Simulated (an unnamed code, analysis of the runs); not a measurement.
# Scatterers in a linear Zr chain, part 4 of 7

Which defect blocks the current most, and in which spin?

unnamed code; DFT PBE, plane waves, PAW; relaxation of a chain's period (the session's first sound run).

So far, absolute moment (μB): step 2 (the relaxed wire) 0.545; step 3 (channels of the lead, other starting moments, k-mesh 1×1×32) 0.505.

### 5. The open system, 13 atoms, defect S placed at the side, bridge site

This step: DFT PBE, plane waves, PAW; transmission of a junction in a chain (unnamed code).

The cell is now read as a scatterer between two semi-infinite leads, named by two sites one period apart. The scattering states in its self-consistent potential are matched to the leads' states at each energy. One point across is taken, as for a wire in vacuum.

input.yaml reads:

```yaml
crystal:
  lattice:
    - [7.5, 0.0, 0.0]
    - [0.0, 7.5, 0.0]
    - [0.0, 0.0, 30.4623865615]
  atoms:
    - { symbol: Zr, position: [0.5, 0.5, 0.0], spin: 0.55 }
    - { symbol: Zr, position: [0.5, 0.5, 0.083333333], spin: 0.55 }
    - { symbol: Zr, position: [0.5, 0.5, 0.166666667], spin: 0.55 }
    - { symbol: Zr, position: [0.5, 0.5, 0.25], spin: 0.55 }
    - { symbol: Zr, position: [0.5, 0.5665014019, 0.3539133132] }
    - { symbol: Zr, position: [0.5, 0.7165083677, 0.4204518619], spin: -0.09 }
    - { symbol: Zr, position: [0.5, 0.4673529392, 0.4749024342], spin: -0.13 }
    - { symbol: Zr, position: [0.5, 0.2912741107, 0.556725732], spin: 0.09 }
    - { symbol: Zr, position: [0.5, 0.447989178, 0.6253774644], spin: 0.15 }
    - { symbol: Zr, position: [0.5, 0.5, 0.75], spin: 0.55 }
    - { symbol: Zr, position: [0.5, 0.5, 0.833333333], spin: 0.55 }
    - { symbol: Zr, position: [0.5, 0.5, 0.916666667], spin: 0.55 }
    - { symbol: S, position: [0.5, 0.6120208024, 0.5508756475] }
magnetization:
  spin_polarized: true
kpoints:
  mp_grid: { grid: [1, 1, 4] }
scf:
  occupations: { method: fermi_dirac, width: 0.05 }
hamiltonian:
  xc: pbe
output:
  transmission:
    e_range: [-2, 2]
    de: 0.035
    kmesh: [1, 1]
    reduced_basis: true
    leads: [[11, 0]]
  dos: { projected: true, e_range: [-4, 3] }
  write_potential: true
  write_density: true
  volumetric_format: npy
  elf: true
```

The run is started by

```sh
> dft run input.yaml --threads 4 --pin off --max-ram 8192MiB --backend cpu --events-out ev --progress --plain --runs-dir out
```

Numbers of over 12 decimals in the logs are rounded to 6 here.

The program printed:

```text
[...]
Crystal: 13 atoms, lattice volume = 1713.509 Å³
Basis set: ecut = 420 eV, 33597 PW (Γ)
Bands: 93, of which v1, the nominal top of the filled ones, is band 75 counted from 1 (74 counted from 0)
Symmetry: 2 space group operations
[...]
k-points: 3 of 4 (time reversal used)
[...]
Starting moments: Σ|m| = 4.31 μB on 11 of 13 sites
[...]
SCF iter   1: F=—  HF=-51066.507758 eV  |F-HF|=—  |Δ(HF+E_count)|=         —  Δρ=1.80e-2 (↑1.79e-2 ↓1.80e-2)  dr2=6.72e1  dr2_m=8.60e-2  M=3.184 μB ∫|m|=3.273 μB  β_m=0.30  ethr=3.10e-3  ⟨swp⟩=8.5  Hψ=2073  notcnv=0
[...]
SCF iter  42: F=-51068.836759 eV  HF=-51068.836759 eV  |F-HF|=3.26e-9  |Δ(HF+E_count)|=   1.68e-8  Δρ=2.59e-7 (↑2.59e-7 ↓2.40e-7)  dr2=5.19e-9  dr2_m=5.32e-10  M=3.906 μB ∫|m|=5.650 μB  ethr=4.22e-12  ⟨swp⟩=3.8  Hψ=1386  notcnv=0
SCF 1 converged in 42 iterations: F = -51068.836759 eV  dr2 = 5.19e-9
[...]
transmission: 78 of 468 steps passed
transmission: 117 of 468 steps passed
[...]
transmission: 468 of 468 steps passed
WARN: The input density's exchange-correlation potential varies sharply where the density is thin. Do not read a vacuum level from v_tot or v_xc, or from such a field of the output density. On a cell that repeats whose density bears no net charge and no dipole along the vacuum's axis use v_es (v_loc + v_h of the components); under efield.dipole_correction with no amplitude use v_es + v_field, which holds any external [...]
SCF converged after 42 iterations
Magnetization: 3.9059 μB (76.9530 up, 73.0470 down)
Absolute magnetization: 5.6721 μB (∫|ρ↑−ρ↓|, with the PAW one-centre terms)
[...]
Per-site moments (μB) at R_I (Å): [(0.178628, 1.047145), (0.226638, 1.047145), (0.146856, 1.047145), (0.125668, 1.047145), (-0.010786, 0.956267), (-0.097525, 0.956267), (-0.119182, 1.030687), (0.092943, 0.989570), (0.148084, 0.989570), (0.598907, 1.047145), (0.106416, 1.047145), (0.288005, 1.047145), (-0.00404328, 0.995029)]
Free energy (F): -51068.836759 eV
[...]
Internal energy: -51068.665121 eV  (E = F + TS)
E sigma→0 (E₀):  -51068.750940 eV
Entropy (-TS):   -0.171638 eV (-13.203 meV/atom)
Fermi energy:    -0.431592 eV
[...]
--- Band table (eV; the first three rows and the last of 6) ---
  k-point 0 ↑: bands = [... 71 lower, -0.7823, -0.7107, -0.6871, -0.6203, -0.5083, -0.4695, -0.4057, -0.3361, ... 14 higher]
  k-point 1 ↑: bands = [... 71 lower, -0.7947, -0.7339, -0.6982, -0.6164, -0.5082, -0.4366, -0.3965, -0.3341, ... 14 higher]
  k-point 2 ↑: bands = [... 71 lower, -0.8085, -0.7391, -0.6980, -0.6156, -0.5081, -0.4345, -0.3490, -0.3267, ... 14 higher]
  k-point 2 ↓: bands = [... 71 lower, -0.7543, -0.6332, -0.2422, -0.1939, -0.1727, -0.1421, -0.0912, -0.0887, ... 14 higher]
--- Transmission ---
  basis      : 497 plane waves across, 39 finite elements along
  points     : 1, standing for a mesh of 1 x 1
  unconverged: the k-mesh may be too coarse, since an axis without vacuum has one point: set a kmesh with more there, and mesh_tolerance
[...]
crystal 0  : Zr1, at the sites [11, 0], period 2.5385 Å, over 17.77 Å; its Hamiltonian steps by up to 170.0 meV: too much for a lead, lay more layers or, if its atoms are ordered, name the step of that order
[...]
filled         : 20.3 meV over the level at which it is neutral
    channels       : 6.000000e0 up, 4.000000e0 down
[...]
junction   : crystal 0 to crystal 0, 0.57 to 28.50 Å
    transmission   : 6.316387e-1 up, 3.167867e-1 down
    error estimate : 1.875525e-4 up, 3.974084e-5 down from the reduction of the transverse basis, at the most 2.748624e-2 at 0.940000 eV
    conductance    : 6.6446e13 S/m² at 300 K (6.6301e13 on every other energy)
    error estimate : 0.2 % from the energy spacing and 0.0 % from band edges of the leads and from resonances (wavevectors taken as independent; lower de), 0.0 % from the reduction of the transverse basis, 33.8 % from the steps of its leads' Hamiltonians or their offsets (lay more layers), 2.0 % from the distance to neutral
    resistance     : 1.3574e-2 Ω µm² beyond half of each lead's own
```

It took 3.6 min on 4 threads of Arm Neoverse V2, shared host; peak memory 3.1 GiB; 13 min of CPU time.

This step gave:

| Property | Result |
| --- | --- |
| energy at zero smearing | -51068.7509 eV |
| absolute moment | 5.672 μB |
| transmission at the energy nearest the Fermi level, spin up | 0.6316 |
| transmission at the energy nearest the Fermi level, spin down | 0.3168 |
| step of the lead's Hamiltonian | 170 meV |
| conductance of the junction | 0.4824 G₀ |

Table of transmission by energy, zero at the Fermi level:

```tsv
energy (eV)	spin up	spin down
-2.000	0.0426	0.0221
-1.790	0.453	0.452
-1.685	0.994	0.572
-1.615	0.870	0.412
-1.405	0.807	0.327
-1.195	0.148	0.0889
-0.985	0.167	0.264
-0.810	0.322	0.260
-0.600	0.731	0.518
-0.390	1.31	0.975
-0.355	0.978	1.69
-0.215	0.554	0.406
-0.005	0.632	0.317
0.205	0.828	0.638
0.415	1.01	1.01
0.590	1.31	1.69
0.625	1.50	1.73
0.800	0.677	1.03
1.010	1.28	0.769
1.185	1.40	1.39
1.395	0.401	0.877
1.605	0.0566	0.327
1.815	0.134	0.119
```

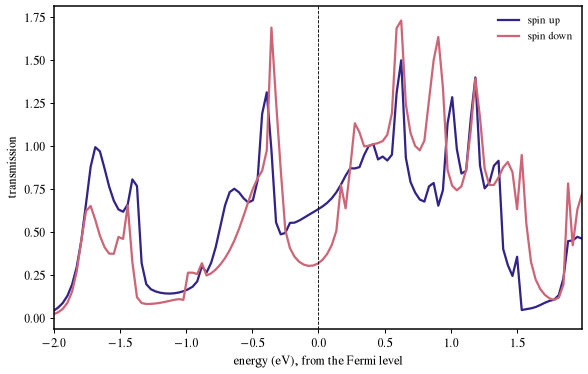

Transmission against energy.

The open channels of the lead by energy, zero at the Fermi level:

```tsv
energy (eV)	spin up	spin down
-2.000	1	1
-1.510	3	1
-0.985	4	4
-0.495	4	4
-0.005	6	4
0.485	6	6
1.010	6	6
1.500	4	6
```

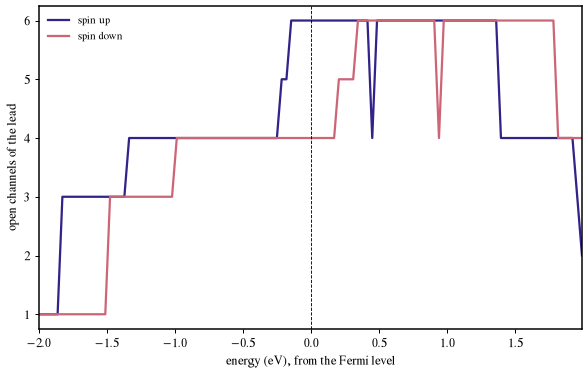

Open channels of the lead, plotted against energy.

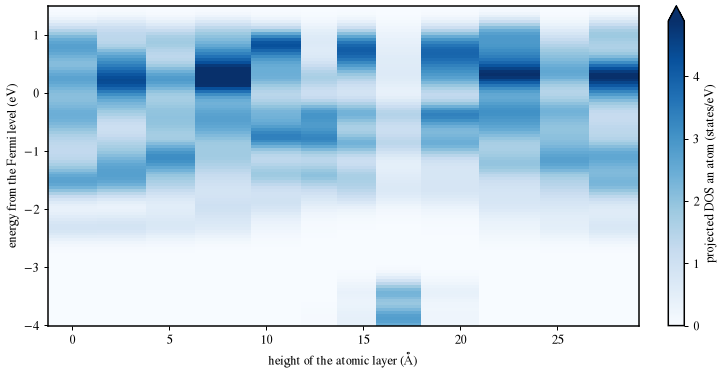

Projected DOS an atom over height of the atomic layer and energy from the Fermi level. Layers: Zr Zr Zr Zr Zr Zr Zr ZrS Zr Zr Zr Zr (hydrogen named only where alone); broadened by a Gaussian of 0.15 eV, since few k-points sample the long cell.

Site moment by atom:

```tsv
atom	site moment (μB)
Zr1	0.179
Zr2	0.227
Zr3	0.147
Zr4	0.126
Zr5	-0.011
Zr6	-0.098
Zr7	-0.119
Zr8	0.093
Zr9	0.148
Zr10	0.599
Zr11	0.106
Zr12	0.288
S13	-0.004
```

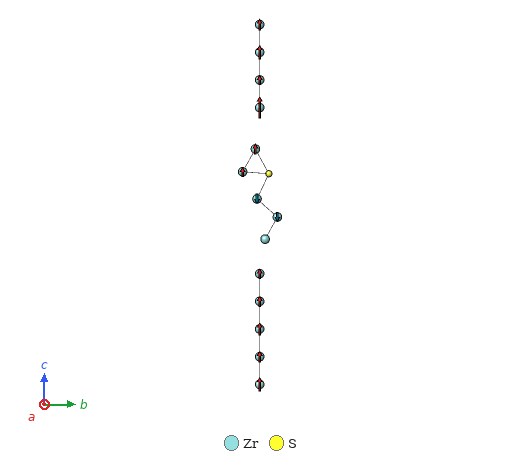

Site moment as arrows, the longest 0.599 μB. Up and down stand for the sign. Arrows give size and sign along the axis of quantisation, drawn up and down the page. Each arrow also spans its atom, so small moments look longer than they are. The two directions have two colours. Some periodic images of atoms are drawn too.

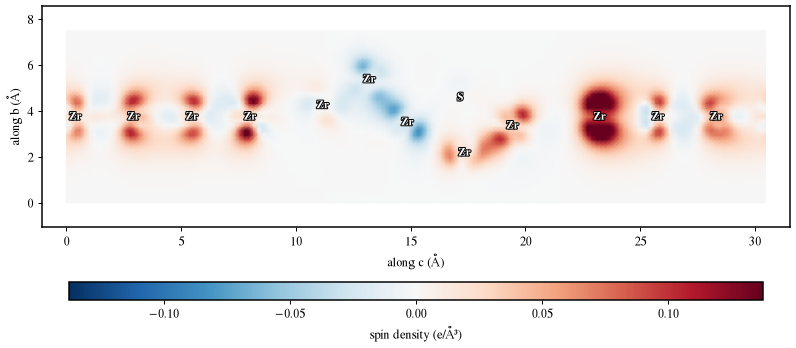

Spin density in the cb plane at fractional x = 0.500, with atoms of Zr and S within 0.2 Å of it.

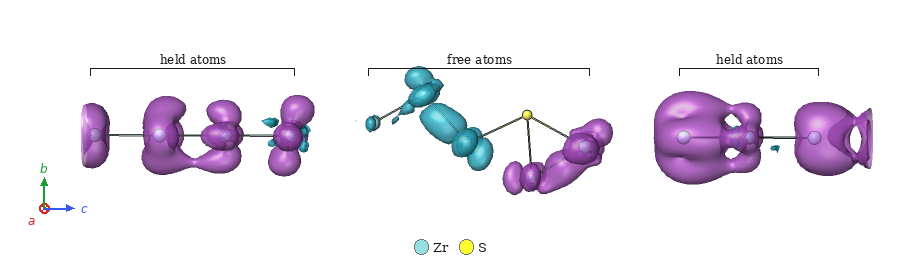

Surfaces of spin density = ±0.022 e/Å³, which hold about 50 % of the integral of its size. The two colours are the two signs.

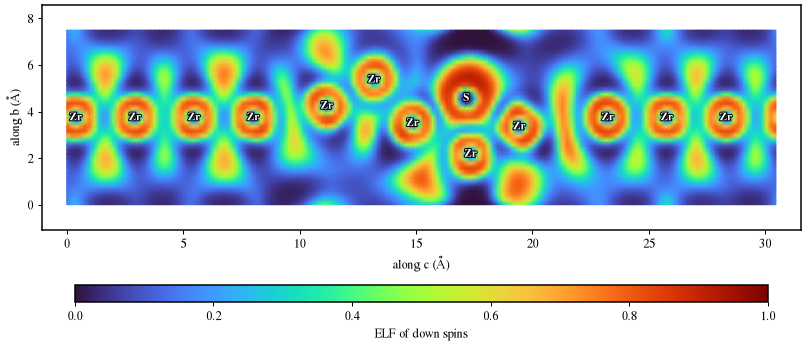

ELF of down spins in the cb plane at fractional x = 0.500, with atoms of Zr and S within 0.2 Å of it. It is the smooth field of the valence electrons, not physical close to the nuclei.

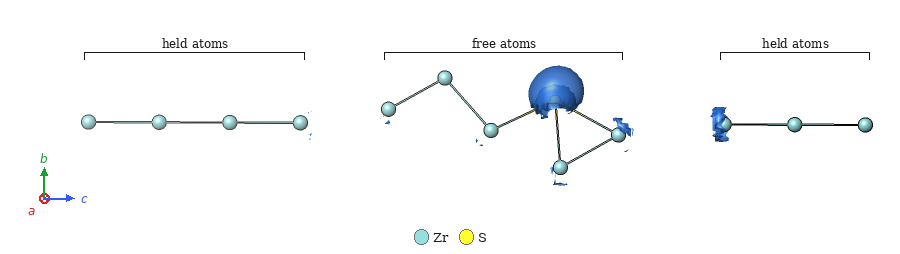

Surface of ELF of down spins = 0.83.

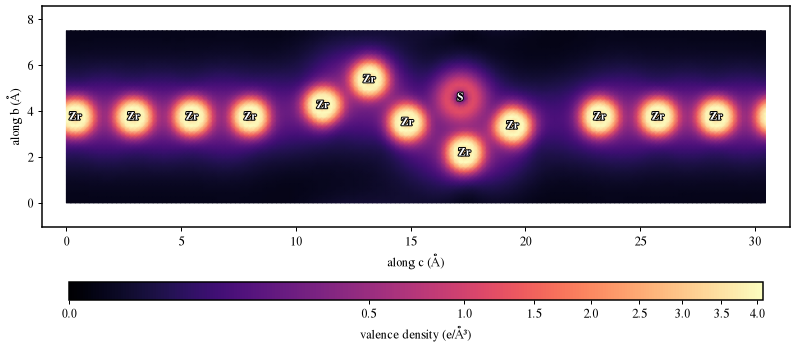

Valence density in the cb plane at fractional x = 0.500, with atoms of Zr and S within 0.2 Å of it. It is the smooth field of the valence electrons, not physical close to the nuclei. The colour scale is stretched toward low values.

By hand: the program gives 6.6446 × 10^13 S/m² over the cell's cross-section of 56.25 Å² = 5.625 × 10^-19 m², so one cell conducts 3.738 × 10^-5 S. Divided by G0 = 2e²/h = 7.748 × 10^-5 S this is 0.482 G0, a resistance of 26.8 kΩ.

The conductance is 0.482 G₀, with 6 spin-up and 4 spin-down channels open in the lead. The lead's Hamiltonian steps by 170.0 meV, which the program calls too much for a lead. The largest term of the program's error estimate is 34 %.

### 6. Landauer integrals, 13 atoms

This step: Landauer integrals over the computed T(E), interpolated linearly between its energies (analysis of the runs above).

Conductance and thermopower are moments of T(E) over the thermal window; sliding the window along E stands for a gate that leaves T(E) rigid.

Numbers from this step:

```
conductance at 300 K, interpolated from T(E) : 0.4832 G₀
thermopower at 300 K                         : -8.614 μV/K
Lorenz number over L0                        : 1.045
spin polarisation of the transmission        : 32.95 %
```

T(E) held rigid; rough near sharp steps of T(E). Conductance at 300 K against shift of the leads' level:

```tsv
shift of the leads' level (eV)	conductance at 300 K (G₀)
-1.50	0.559
-1.25	0.136
-1.00	0.178
-0.75	0.407
-0.50	0.748
-0.25	0.592
0.00	0.483
0.25	0.887
0.50	1.03
0.75	0.898
1.00	0.981
1.25	0.928
1.50	0.496
```

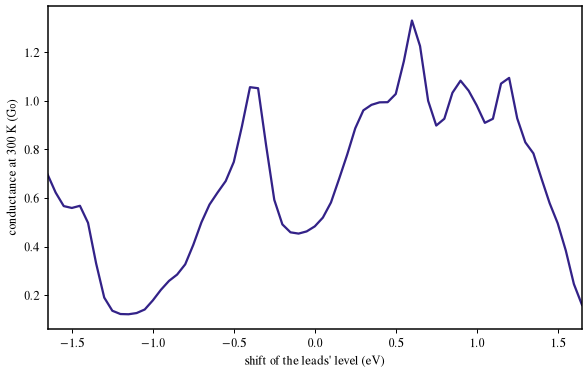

Conductance at 300 K, plotted against shift of the leads' level.

T(E) held rigid; rough near sharp steps of T(E). Table of thermopower at 300 K by shift of the leads' level:

```tsv
shift of the leads' level (eV)	thermopower at 300 K (μV/K)
-1.50	-0.190
-1.25	35.2
-1.00	-34.9
-0.75	-31.3
-0.50	-21.4
-0.25	38.9
0.00	-8.61
0.25	-15.9
0.50	-11.0
0.75	6.01
1.00	9.42
1.25	21.7
1.50	27.8
```

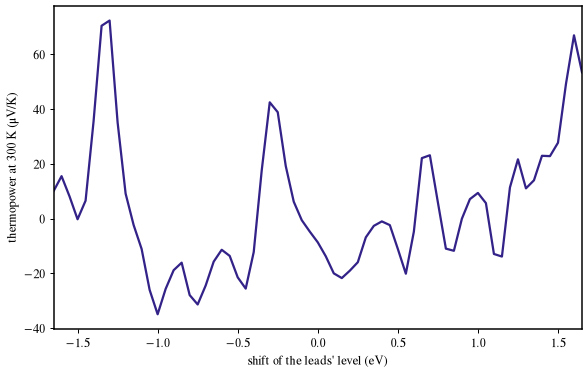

Thermopower at 300 K against shift of the leads' level.

The two levels move by half the bias each and T(E) is held rigid. Current from the zero-bias T(E) against bias:

```tsv
bias (V)	current from the zero-bias T(E) (μA)
0.000	0
0.100	3.76
0.200	7.66
0.300	11.9
0.400	16.5
0.500	21.8
0.600	28.1
0.700	35.5
0.800	43.5
0.900	51.2
1.000	58.2
1.100	65.2
1.200	72.5
1.300	79.9
1.400	86.3
1.500	91.7
1.600	96.6
1.700	102
1.800	107
1.900	112
2.000	116
```

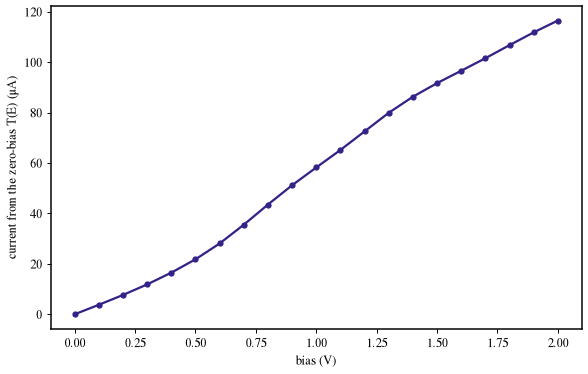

Current from the zero-bias T(E), plotted against bias.

By hand, Mott's formula: S = −(π²k²T/3e) d ln T/dE, and π²k²T/3e = 7.33 μV/K × eV at 300 K. The computed T is 0.903 at -0.075 eV and 1.04 at +0.065 eV (both spins added), so d ln T/dE ≈ 1.02 per eV and S ≈ -7.47 μV/K, against -8.61 from the integrals.

The thermopower is -8.61 μV/K. The Lorenz ratio is 1.04, where the Wiedemann-Franz law gives 1. Moving the level by up to 0.1 eV either way gives -20 to -0.52 μV/K.

(Part 4 of 7 ends here.)

[Logs are printed without paths, hosts, clocks, repeated set-up lines and the standing remarks that a program may print on its own settings, such as how far it seeks lower states.]

[Hosts, paths, dates, database ids (printed as entryN), source tags and the programs' standing remarks are cut or masked in the printed files.]
